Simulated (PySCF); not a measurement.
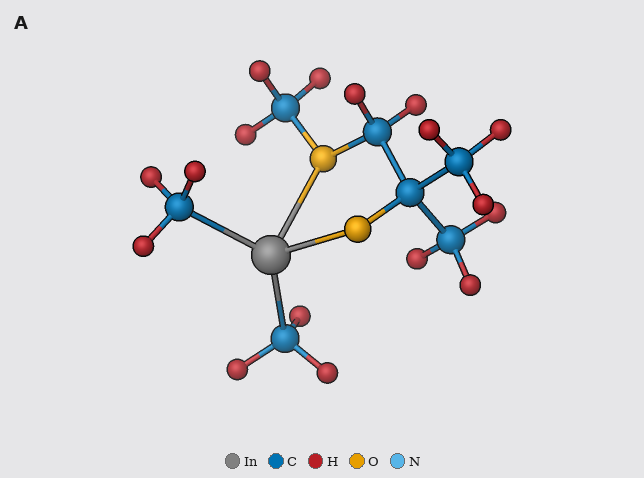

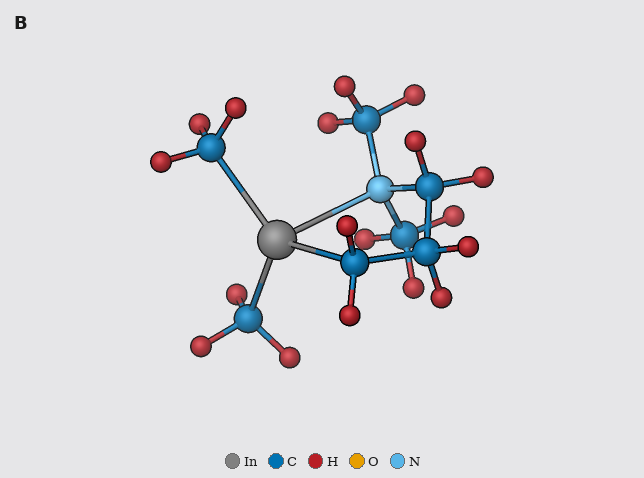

Two related species, optimised with PBE0-D3(BJ)/def2-SVP; properties computed with PySCF 2.14.0. Both: charge 0, singlet.

### Identify both.

A is InMe2(mmp), B is InMe2(dmp).

Compare them. With PBE0/def2-SVPD, core potentials on In: dipole moment (D), HOMO–LUMO gap (eV), HOMO energy (Kohn–Sham orbital) (eV), lowest vertical singlet excitation (eV), mean static polarisability (bohr³). With PBE0-D3(BJ)/def2-SVP: mean In–C length (Å).

```json
{"quantity": "dipole moment (D)", "A": "3.39", "B": "3.19"}
{"quantity": "HOMO–LUMO gap (eV)", "A": "6.23", "B": "6.25"}
{"quantity": "HOMO energy (Kohn–Sham orbital) (eV)", "A": "−6.42", "B": "−6.22"}
{"quantity": "lowest vertical singlet excitation (eV)", "A": "5.27", "B": "5.35"}
{"quantity": "mean static polarisability (bohr³)", "A": "130.2", "B": "131.5"}
{"quantity": "mean In–C length (Å)", "A": "2.159", "B": "2.191"}
```

Each is one conformer, and no frequency run is at hand to confirm it as a minimum.

Wall times with 27 atoms in the input: TDDFT PBE0/def2-SVPD (2 runs), 62 s to 1.9 min each; PBE0-D3(BJ)/def2-SVP geometry optimisation (2 runs), 2 to 3.7 min each. They ran on 2 threads of Intel Xeon 6975P-C or Intel Xeon Platinum 8488C. The times give a sense of scale, and aren't a controlled comparison. The hosts were shared with other jobs, which can slow a run.
